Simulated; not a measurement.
**C36 slab, KC36 slab: single point and relaxing the atoms**

Aim: for C36 slab, KC36 slab, 9 runs in a chain (single point and relaxing the atoms).

Method: DFT PBE+D3(BJ), scalar-relativistic, plane waves, PAW, and further levels as typed in the inputs.

**1. The system as given**

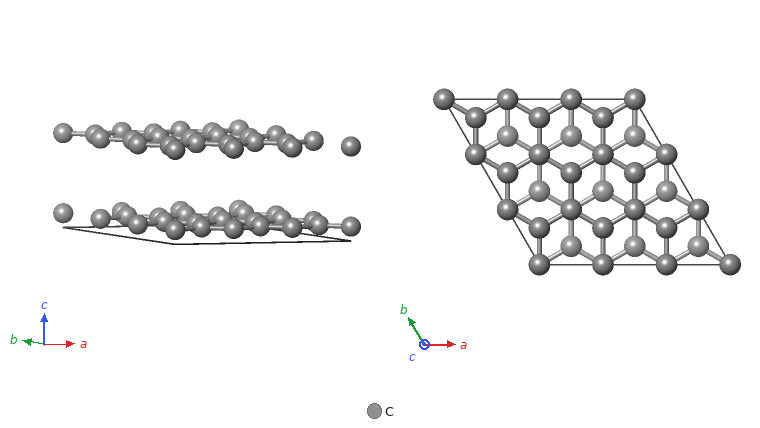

Start, viewed from the side (left, normal up) and from above (right); carbon grey. Atoms on the faces are drawn again on the opposite ones.

As a file:

```
C
1.0
     7.38000    0.00000    0.00000
    -3.69000    6.39127    0.00000
     0.00000    0.00000   23.35000
C
36
Cartesian
  0.0000 0.0000 13.3500
  0.0000 1.4203 13.3500
  0.0000 0.0000 10.0000
  1.2300 0.7101 10.0000
  -1.2300 2.1304 13.3500
  -1.2300 3.5507 13.3500
  -1.2300 2.1304 10.0000
  0.0000 2.8406 10.0000
  -2.4600 4.2608 13.3500
  -2.4600 5.6811 13.3500
  -2.4600 4.2608 10.0000
  -1.2300 4.9710 10.0000
  2.4600 0.0000 13.3500
  2.4600 1.4203 13.3500
  2.4600 0.0000 10.0000
  3.6900 0.7101 10.0000
  1.2300 2.1304 13.3500
  1.2300 3.5507 13.3500
  1.2300 2.1304 10.0000
  2.4600 2.8406 10.0000
  0.0000 4.2608 13.3500
  0.0000 5.6811 13.3500
  0.0000 4.2608 10.0000
  1.2300 4.9710 10.0000
  4.9200 0.0000 13.3500
  4.9200 1.4203 13.3500
  4.9200 0.0000 10.0000
  6.1500 0.7101 10.0000
  3.6900 2.1304 13.3500
  3.6900 3.5507 13.3500
  3.6900 2.1304 10.0000
  4.9200 2.8406 10.0000
  2.4600 4.2608 13.3500
  2.4600 5.6811 13.3500
  2.4600 4.2608 10.0000
  3.6900 4.9710 10.0000
```

**2. Single point: C36 slab, no spin**

The cell repeats along c, and a dipole correction in the vacuum removes the field between the copies.

The input, input.yaml:

```yaml
crystal:
  lattice:
    - [7.38, 0.0, 0.0]
    - [-3.69, 6.3912674799, 0.0]
    - [0.0, 0.0, 23.35]
  atoms:
    - { symbol: C, position: [0.0, 0.0, 0.5717344754] }
    - { symbol: C, position: [0.1111111111, 0.2222222222, 0.5717344754] }
    - { symbol: C, position: [0.0, 0.0, 0.4282655246] }
    - { symbol: C, position: [0.2222222222, 0.1111111111, 0.4282655246] }
    - { symbol: C, position: [0.0, 0.3333333333, 0.5717344754] }
    - { symbol: C, position: [0.1111111111, 0.5555555556, 0.5717344754] }
    - { symbol: C, position: [0.0, 0.3333333333, 0.4282655246] }
    - { symbol: C, position: [0.2222222222, 0.4444444444, 0.4282655246] }
    - { symbol: C, position: [0.0, 0.6666666667, 0.5717344754] }
    - { symbol: C, position: [0.1111111111, 0.8888888889, 0.5717344754] }
    - { symbol: C, position: [0.0, 0.6666666667, 0.4282655246] }
    - { symbol: C, position: [0.2222222222, 0.7777777778, 0.4282655246] }
    - { symbol: C, position: [0.3333333333, 0.0, 0.5717344754] }
    - { symbol: C, position: [0.4444444444, 0.2222222222, 0.5717344754] }
    - { symbol: C, position: [0.3333333333, 0.0, 0.4282655246] }
    - { symbol: C, position: [0.5555555556, 0.1111111111, 0.4282655246] }
    - { symbol: C, position: [0.3333333333, 0.3333333333, 0.5717344754] }
    - { symbol: C, position: [0.4444444444, 0.5555555556, 0.5717344754] }
    - { symbol: C, position: [0.3333333333, 0.3333333333, 0.4282655246] }
    - { symbol: C, position: [0.5555555556, 0.4444444444, 0.4282655246] }
    - { symbol: C, position: [0.3333333333, 0.6666666667, 0.5717344754] }
    - { symbol: C, position: [0.4444444444, 0.8888888889, 0.5717344754] }
    - { symbol: C, position: [0.3333333333, 0.6666666667, 0.4282655246] }
    - { symbol: C, position: [0.5555555556, 0.7777777778, 0.4282655246] }
    - { symbol: C, position: [0.6666666667, 0.0, 0.5717344754] }
    - { symbol: C, position: [0.7777777778, 0.2222222222, 0.5717344754] }
    - { symbol: C, position: [0.6666666667, 0.0, 0.4282655246] }
    - { symbol: C, position: [0.8888888889, 0.1111111111, 0.4282655246] }
    - { symbol: C, position: [0.6666666667, 0.3333333333, 0.5717344754] }
    - { symbol: C, position: [0.7777777778, 0.5555555556, 0.5717344754] }
    - { symbol: C, position: [0.6666666667, 0.3333333333, 0.4282655246] }
    - { symbol: C, position: [0.8888888889, 0.4444444444, 0.4282655246] }
    - { symbol: C, position: [0.6666666667, 0.6666666667, 0.5717344754] }
    - { symbol: C, position: [0.7777777778, 0.8888888889, 0.5717344754] }
    - { symbol: C, position: [0.6666666667, 0.6666666667, 0.4282655246] }
    - { symbol: C, position: [0.8888888889, 0.7777777778, 0.4282655246] }
scf:
  occupations: { method: gaussian, width: 0.05 }
output:
  forces: true
hamiltonian:
  xc: pbe
  dispersion: d3bj
kpoints:
  mp_grid: { grid: [6, 6, 1] }
efield:
  axis: 3
  dipole_correction: true
```

Run with:

```console
dft run input.yaml --threads 8 --pin off --max-ram 14336MiB --backend cpu --events-out ev --progress --plain --runs-dir out
```

Log, shortened:

```text
Warning: RAYON_NUM_THREADS=8 ignored (pool sized by the plan → 8); use --threads N
[...]
Pseudopotentials: kind: paw
Pseudopotential: C, paw, valence charge 4, recommended cutoff 420 eV (normal), C.paw
Functional definition: PBE
[...]
Crystal: 36 atoms, lattice volume = 1101.362 Å³
Basis set: ecut = 420 eV, 21619 PW (Γ), exchange–correlation on 100×100×320 points (8 copies of the dense FFT grid, shifted against one another)
Bands: 108, of which v1, the nominal top of the filled ones, is band 72 counted from 1 (71 counted from 0)
Symmetry: 54 space group operations
k-points: 7 of 36 (time reversal used)
[...]
SCF iter   1: F=—  HF=-9037.972686 eV  |F-HF|=—  |Δ(HF+E_count)|=         —  Δρ=1.84e-3  dr2=5.02e-2  ethr=1.77e-3  p=0.000 e·Å  D=4.67e-14 V/Å  ΔV_dip=-0.00 eV  dr2_dipole=9.78e-11  V_vac-E_F(+/−)=4.53/4.53 eV  ⟨swp⟩=13.6  Hψ=5721  notcnv=0  defer=114
[...]
SCF iter   7: F=-9037.973592 eV  HF=-9037.973592 eV  |F-HF|=3.16e-8  |Δ(HF+E_count)|=   2.98e-7  Δρ=8.17e-7  dr2=7.83e-9  ethr=6.94e-11  p=-0.000 e·Å  D=-7.85e-9 V/Å  ΔV_dip=0.00 eV  dr2_dipole=1.78e-13  V_vac-E_F(+/−)=4.26/4.26 eV  ⟨swp⟩=4.0  Hψ=2271  notcnv=0
[...]
SCF converged after 7 iterations
Free energy (F): -9037.973592 eV
[...]
E sigma→0 (E₀):  -9037.972025 eV
Entropy (-TS):   -0.003134 eV (-0.087 meV/atom)
Fermi energy:    -1.012485 eV
Dipole field:    D = 0.000000 V/Å  (p = 0.000001 e·Å, saw-weighted, corrected)
Work function:   Φ+ = 4.2612 eV   Φ− = 4.2612 eV
Levels:          The Fermi level and band energies are counted from a zero that moves with the ramp; work functions are not
[...]
--- Forces (eV/Å), atoms counted from 1 ---
  atom   1  C     -0.00000000     0.00000000    -0.00100918
  atom   2  C     -0.00000000    -0.00000000     0.01698888
  atom   3  C      0.00000000    -0.00000000     0.00100926
  atom   4  C     -0.00000000     0.00000000    -0.01698882
  atom   5  C     -0.00000000     0.00000000    -0.00100918
  atom   6  C      0.00000000    -0.00000000     0.01698888
  atom   7  C      0.00000000    -0.00000000     0.00100926
  atom   8  C     -0.00000000     0.00000000    -0.01698882
[...]
```

It took 26 s on 8 threads of Intel Xeon at 2.50GHz (Skylake/Cascade Lake), shared host; peak memory 3.3 GiB.

**3. Relaxing the atoms: KC36 slab**

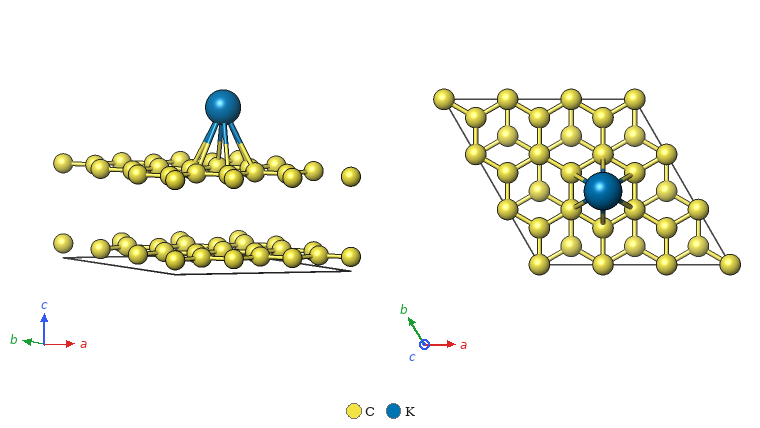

The structure of this step (carbon yellow, potassium blue).

Edit input.yaml of step 2 so:

```diff
@@ -42,2 +42,3 @@
     - { symbol: C, position: [0.8888888889, 0.7777777778, 0.4282655246] }
+    - { symbol: K, position: [0.5555555556, 0.4444444444, 0.6852248394] }
 scf:
@@ -54 +55,8 @@
   dipole_correction: true
+relax:
+  f_tol: 0.005
+  max_steps: 80
+  constraints:
+    - { sites: [2, 3, 6, 7, 10, 11, 14, 15, 18, 19, 22, 23, 26, 27, 30, 31, 34, 35] }
+    - { site: 36, fix: xy }
+  escape_saddle: false
```

Run with:

```console
dft run input.yaml --threads 8 --pin off --max-ram 14336MiB --backend cpu --events-out ev --progress --plain --runs-dir out
```

Log, shortened:

```text
[...]
relax step   4: F+E_penalty+E_count = -10575.67366441 eV  Δ(F+E_penalty+E_count) = -1.401e-5 eV  max|allowed force component| = 2.150e-3 eV/Å  Δτ_max = 0.0043 Å  (6 SCF iters, accepted)
SCF converged after 6 iterations
Free energy (F): -10575.673664 eV
[...]
E sigma→0 (E₀):  -10575.668829 eV
Entropy (-TS):   -0.009671 eV (-0.261 meV/atom)
Fermi energy:    0.435355 eV
Dipole field:    D = 0.086831 V/Å  (p = 0.528501 e·Å, saw-weighted, corrected)
Work function:   Φ+ = 2.0476 eV   Φ− = 4.0756 eV
Levels:          The Fermi level and band energies are counted from a zero that moves with the ramp; work functions are not
Vacuum region:   at the solve's end the planar-averaged density reaches 1.57e-5 e/Å³ inside the ramp window [0.9639, 0.1496] (bound 1e-5 e/Å³)
[...]
--- Forces (eV/Å), atoms counted from 1 ---
[...]
    - { symbol: C, position: [0.777927032726263, 0.2220729672737368, 0.5739711987380611] }
    - { symbol: C, position: [0.6666666666888887, 1.1111089275877568e-11, 0.4282655246] }
    - { symbol: C, position: [0.8888888888888887, 0.1111111111111111, 0.4282655246] }
    - { symbol: C, position: [0.6668076098465507, 0.33319239015344915, 0.573505179216672] }
    - { symbol: C, position: [0.7780535741255343, 0.555693453729434, 0.5735429894772712] }
    - { symbol: C, position: [0.6666666666888887, 0.33333333331111115, 0.4282655246] }
    - { symbol: C, position: [0.8888888888888888, 0.4444444444111111, 0.4282655246] }
    - { symbol: C, position: [0.6668076098465507, 0.6669485530264352, 0.573505179216672] }
    - { symbol: C, position: [0.7779270327262631, 0.8891873987858598, 0.5739711987380611] }
    - { symbol: C, position: [0.6666666666888887, 0.6666666667111113, 0.4282655246] }
    - { symbol: C, position: [0.8888888888888888, 0.777777777811111, 0.4282655246] }
    - { symbol: K, position: [0.5555555555555555, 0.4444444444444444, 0.6887780423504618] }
```

Wall time 1.8 min (8 threads of Intel Xeon at 2.50GHz (Skylake/Cascade Lake), shared host); peak memory 3.5 GiB.

Over 4 steps the energy fell by 0.007 eV, and no atom moved more than 0.08 Å.

Atoms 3, 4, 7, 8, 11, 12, 15, 16, 19, 20, 23, 24, 27, 28, 31, 32, 35, 36, counted from 1, stay fixed.

**4. Single point: PBE**

It takes the final geometry of step 3.

The input, input.yaml:

```yaml
crystal:
  lattice:
    - [7.38, 0.0, 0.0]
    - [-3.69, 6.3912674799, 0.0]
    - [0.0, 0.0, 23.35]
  atoms:
    - { symbol: C, position: [-2.159e-07, 2.159e-07, 0.5739929253] }
    - { symbol: C, position: [0.1108126012, 0.2220729673, 0.5739711987] }
    - { symbol: C, position: [0.0, 0.0, 0.4282655246] }
    - { symbol: C, position: [0.2222222222, 0.1111111111, 0.4282655246] }
    - { symbol: C, position: [-2.159e-07, 0.3333329016, 0.5739929253] }
    - { symbol: C, position: [0.1111144531, 0.5555622396, 0.5740261337] }
    - { symbol: C, position: [0.0, 0.3333333333, 0.4282655246] }
    - { symbol: C, position: [0.2222222222, 0.4444444444, 0.4282655246] }
    - { symbol: C, position: [0.0003098789, 0.6668216061, 0.5739590039] }
    - { symbol: C, position: [0.1111144531, 0.8888855469, 0.5740261337] }
    - { symbol: C, position: [0.0, 0.6666666667, 0.4282655246] }
    - { symbol: C, position: [0.2222222222, 0.7777777778, 0.4282655246] }
    - { symbol: C, position: [0.3331783939, -0.0003098789, 0.5739590039] }
    - { symbol: C, position: [0.4443065463, 0.2219464259, 0.5735429895] }
    - { symbol: C, position: [0.3333333333, 0.0, 0.4282655246] }
    - { symbol: C, position: [0.5555555556, 0.1111111111, 0.4282655246] }
    - { symbol: C, position: [0.333051447, 0.3331923902, 0.5735051792] }
    - { symbol: C, position: [0.4443065463, 0.5556934537, 0.5735429895] }
    - { symbol: C, position: [0.3333333333, 0.3333333333, 0.4282655246] }
    - { symbol: C, position: [0.5555555556, 0.4444444444, 0.4282655246] }
    - { symbol: C, position: [0.3331783939, 0.6668216061, 0.5739590039] }
    - { symbol: C, position: [0.4444377604, 0.8888855469, 0.5740261337] }
    - { symbol: C, position: [0.3333333333, 0.6666666667, 0.4282655246] }
    - { symbol: C, position: [0.5555555556, 0.7777777778, 0.4282655246] }
    - { symbol: C, position: [0.6666670984, 2.159e-07, 0.5739929253] }
    - { symbol: C, position: [0.7779270327, 0.2220729673, 0.5739711987] }
    - { symbol: C, position: [0.6666666667, 0.0, 0.4282655246] }
    - { symbol: C, position: [0.8888888889, 0.1111111111, 0.4282655246] }
    - { symbol: C, position: [0.6668076098, 0.3331923902, 0.5735051792] }
    - { symbol: C, position: [0.7780535741, 0.5556934537, 0.5735429895] }
    - { symbol: C, position: [0.6666666667, 0.3333333333, 0.4282655246] }
    - { symbol: C, position: [0.8888888889, 0.4444444444, 0.4282655246] }
    - { symbol: C, position: [0.6668076098, 0.666948553, 0.5735051792] }
    - { symbol: C, position: [0.7779270327, 0.8891873988, 0.5739711987] }
    - { symbol: C, position: [0.6666666667, 0.6666666667, 0.4282655246] }
    - { symbol: C, position: [0.8888888889, 0.7777777778, 0.4282655246] }
    - { symbol: K, position: [0.5555555556, 0.4444444444, 0.6887780424] }
scf:
  occupations: { method: gaussian, width: 0.05 }
output:
  forces: true
hamiltonian:
  xc: pbe
kpoints:
  mp_grid: { grid: [6, 6, 1] }
efield:
  axis: 3
  dipole_correction: true
```

Run with:

```console
dft run input.yaml --threads 8 --pin off --max-ram 14336MiB --backend cpu --events-out ev --progress --plain --runs-dir out
```

Log, shortened:

```text
[...]
SCF converged after 13 iterations
Free energy (F): -10571.358699 eV
[...]
E sigma→0 (E₀):  -10571.353862 eV
Entropy (-TS):   -0.009673 eV (-0.261 meV/atom)
Fermi energy:    0.438904 eV
Dipole field:    D = 0.086853 V/Å  (p = 0.528631 e·Å, saw-weighted, corrected)
Work function:   Φ+ = 2.0474 eV   Φ− = 4.0758 eV
Levels:          The Fermi level and band energies are counted from a zero that moves with the ramp; work functions are not
Vacuum region:   at the solve's end the planar-averaged density reaches 1.57e-5 e/Å³ inside the ramp window [0.9657, 0.1513] (bound 1e-5 e/Å³)
[...]
--- Forces (eV/Å), atoms counted from 1 ---
  atom   1  C      0.00417037    -0.00240776     0.04303696
  atom   2  C     -0.01785754    -0.01031006     0.05625286
  atom   3  C     -0.00079649     0.00045985    -0.04508640
  atom   4  C     -0.00034085    -0.00130918    -0.04748577
  atom   5  C     -0.00000000     0.00481553     0.04303696
  atom   6  C      0.00000000    -0.00485231     0.04319481
  atom   7  C      0.00000000    -0.00091971    -0.04508640
  atom   8  C     -0.00130421     0.00035940    -0.04748577
[...]
```

It took 39 s on 8 threads of Intel Xeon at 2.50GHz (Skylake/Cascade Lake), shared host; peak memory 3.5 GiB.

**5. Single point: LDA**

It takes the final geometry of step 3.

Edit input.yaml of step 4 so:

```diff
@@ -48,3 +48,3 @@
 hamiltonian:
-  xc: pbe
+  xc: lda
 kpoints:
```

Run with:

```console
dft run input.yaml --threads 8 --pin off --max-ram 14336MiB --backend cpu --events-out ev --progress --plain --runs-dir out
```

Log, shortened:

```text
[...]
SCF converged after 11 iterations
Free energy (F): -10243.197392 eV
[...]
E sigma→0 (E₀):  -10243.192232 eV
Entropy (-TS):   -0.010319 eV (-0.279 meV/atom)
Fermi energy:    0.228769 eV
Dipole field:    D = 0.097901 V/Å  (p = 0.595878 e·Å, saw-weighted, corrected)
Work function:   Φ+ = 2.0857 eV   Φ− = 4.3720 eV
Levels:          The Fermi level and band energies are counted from a zero that moves with the ramp; work functions are not
Vacuum region:   at the solve's end the planar-averaged density reaches 1.29e-5 e/Å³ inside the ramp window [0.9657, 0.1513] (bound 1e-5 e/Å³)
[...]
--- Forces (eV/Å), atoms counted from 1 ---
  atom   1  C      0.00300619    -0.00173562    -0.01356778
  atom   2  C     -0.01884903    -0.01088249     0.00395549
  atom   3  C     -0.00091227     0.00052670     0.01375959
  atom   4  C     -0.00033513    -0.00137746     0.01007226
  atom   5  C     -0.00000000     0.00347125    -0.01356778
  atom   6  C      0.00000000    -0.00327171    -0.01200953
  atom   7  C      0.00000000    -0.00105340     0.01375959
  atom   8  C     -0.00136048     0.00039850     0.01007226
[...]
```

Wall time 33 s (8 threads of Intel Xeon at 2.50GHz (Skylake/Cascade Lake), shared host); peak memory 3.4 GiB.

**6. Single point: r2SCAN+rVV10**

It takes the final geometry of step 3.

Edit input.yaml of step 5 so:

```diff
@@ -48,3 +48,4 @@
 hamiltonian:
-  xc: lda
+  xc: r2scan
+  dispersion: rvv10
 kpoints:
```

Run with:

```console
dft run input.yaml --threads 8 --pin off --max-ram 14336MiB --backend cpu --events-out ev --progress --plain --runs-dir out
```

Log, shortened:

```text
[...]
SCF converged after 12 iterations
Free energy (F): -10594.557608 eV
[...]
E sigma→0 (E₀):  -10594.552753 eV
Entropy (-TS):   -0.009711 eV (-0.262 meV/atom)
Fermi energy:    0.418515 eV
Dipole field:    D = 0.084759 V/Å  (p = 0.515886 e·Å, saw-weighted, corrected)
Work function:   Φ+ = 2.1212 eV   Φ− = 4.1010 eV
Levels:          The Fermi level and band energies are counted from a zero that moves with the ramp; work functions are not
Vacuum region:   at the solve's end the planar-averaged density reaches 1.94e-5 e/Å³ inside the ramp window [0.9657, 0.1513] (bound 1e-5 e/Å³)
[...]
--- Forces (eV/Å), atoms counted from 1 ---
  atom   1  C      0.00675395    -0.00389939    -0.00384078
  atom   2  C     -0.01475027    -0.00851607     0.00711224
  atom   3  C     -0.00091132     0.00052615     0.00459754
  atom   4  C     -0.00025983    -0.00119054     0.01064487
  atom   5  C     -0.00000000     0.00779879    -0.00384078
  atom   6  C      0.00000000    -0.00755596    -0.01166774
  atom   7  C      0.00000000    -0.00105230     0.00459754
  atom   8  C     -0.00116096     0.00037025     0.01064487
[...]
```

Wall time 2.7 min (8 threads of Intel Xeon at 2.50GHz (Skylake/Cascade Lake), shared host); peak memory 6.9 GiB.

[end of part 1 of 2]
